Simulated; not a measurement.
# Layer-resolved density of states of Nb(310)

The density of states of Nb(310), projected onto the atoms of each layer (PBEsol, 20 × 12 k-points in the plane). Symbols along the top name the layers, the dashed line is the Fermi level. The brightest or darkest 1 % of values share one colour.

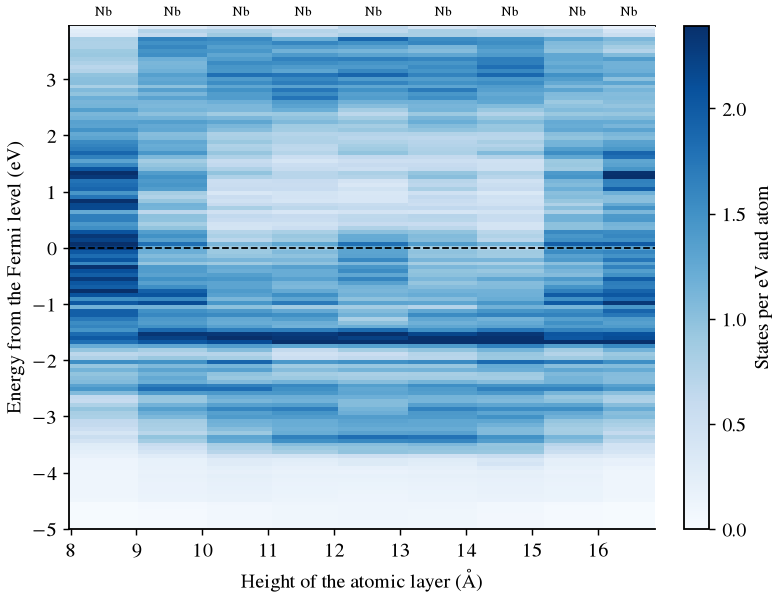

Within 1 eV of the Fermi level the lowest layer holds 2.00 states per eV and atom, the topmost 1.52 and the middle one 1.05. Of the filled states down to −5 eV, those at the surface spread less (root-mean-square width 1.02 eV) than those in the middle (1.16 eV), as atoms with fewer neighbours have narrower bands. Near the lower face the layers keep the bulk's spacing, near the upper one they are relaxed.

Unless a measurement is named, the values are calculated.

Measured cost: 2.6 min on 4 threads of Intel Xeon Platinum 8259CL at 2.50GHz (Skylake/Cascade Lake), shared host (SCF and DOS, PBEsol, Nb, 9 atoms, k-mesh 20×12×1, cutoff 420 eV).
